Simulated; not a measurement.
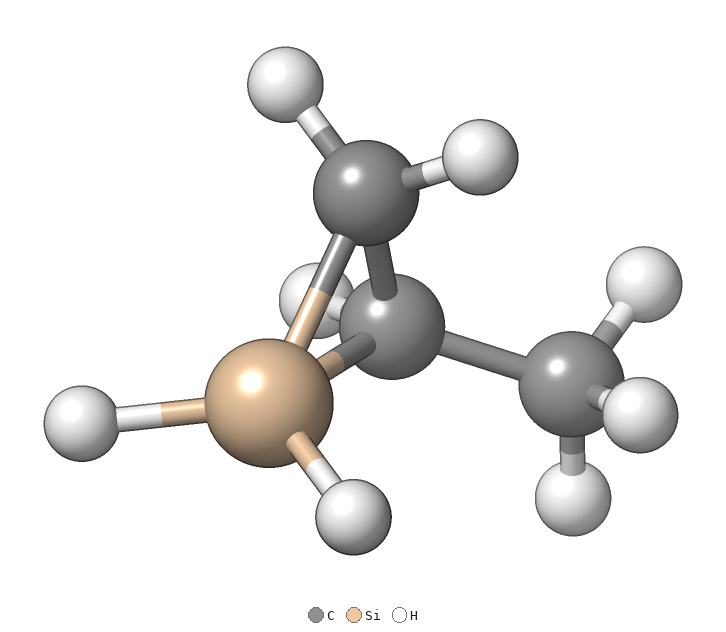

Every bond is drawn as one stick, whatever its order.

The geometry was computed by an optimisation with PBE0-D4/def2-TZVP.

Give the formula.

Answer. C₃H₈Si, 12 atoms: 3 carbon, 8 hydrogen and 1 silicon.

What is the point group of this geometry?

Answer. C1.

Name functional groups in it.

Answer. Among them: Si–H bond.

The parts below concern this one geometry. Atoms keep their numbers from picture to picture.

**Geometry**

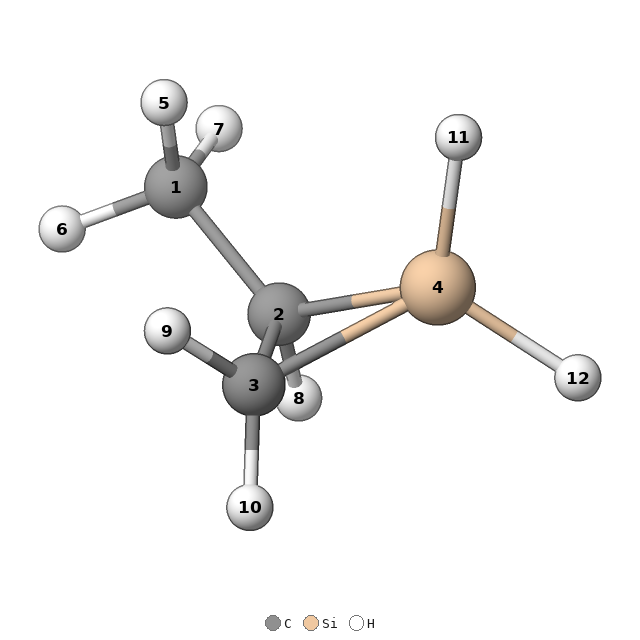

Numbered structure.

Give the bond lengths.

```csv
bond,length (Å),order
C1–C2,1.507,single
C1–H5,1.094,single
C1–H6,1.096,single
C1–H7,1.092,single
C2–C3,1.542,single
C2–Si4,1.854,single
C2–H8,1.088,single
C3–Si4,1.850,single
C3–H9,1.087,single
C3–H10,1.085,single
Si4–H11,1.479,single
Si4–H12,1.479,single
```

**Charges**

The questions are on Mulliken charges. Level of theory: RKS PBE0-D4/def2-TZVP.

Give the Mulliken charges atom by atom.

| atom | value (e) |
| --- | --- |
| C1 | −0.37 |
| C2 | −0.15 |
| C3 | −0.34 |
| Si4 | 0.15 |
| H5 | 0.12 |
| H6 | 0.12 |
| H7 | 0.13 |
| H8 | 0.11 |
| H9 | 0.13 |
| H10 | 0.13 |
| H11 | −0.01 |
| H12 | −0.01 |

**Electronic properties**

Properties computed with RKS HSE06 (plane-wave form)-D4/def2-TZVPP.

What is the HOMO–LUMO gap?

Answer. 6.23 eV.

What is the HOMO energy (Kohn–Sham orbital)?

Answer. −6.29 eV.

Give the dispersion correction at this level.

Answer. −17.2 kJ/mol.

**Vibrations**

Harmonic vibrations computed with RKS PBE0-D4/def2-TZVP at a stationary point of the same level.

List the wavenumbers.

Answer. 30 modes: 196, 236, 327, 474, 545, 616, 653, 677, 785, 866, 912, 935, 971, 979, 1102, 1130, 1182, 1336, 1405, 1424, 1483, 1491, 2251, 2272, 3028, 3091, 3114, 3127, 3137, 3209 cm⁻¹.

Mulliken values depend strongly on the basis set and can even reverse the polarity of a bond.

Run times: 3 timed runs behind this (inputs of 12 atoms) needed 4.9 s to 3.8 min of wall time each, on 2 threads of Arm Neoverse V1. For example: PBE0-D4/def2-TZVP relaxation, 32 s; PBE0-D4/def2-TZVP vibrational analysis, 3.8 min. Launch command: `dft run in.yaml --threads 2 --pin off --events-out ev --progress --plain --max-ram 4352MiB`. This isn't a like-for-like benchmark. The hosts were shared, so the times are rough. The program was a development build.
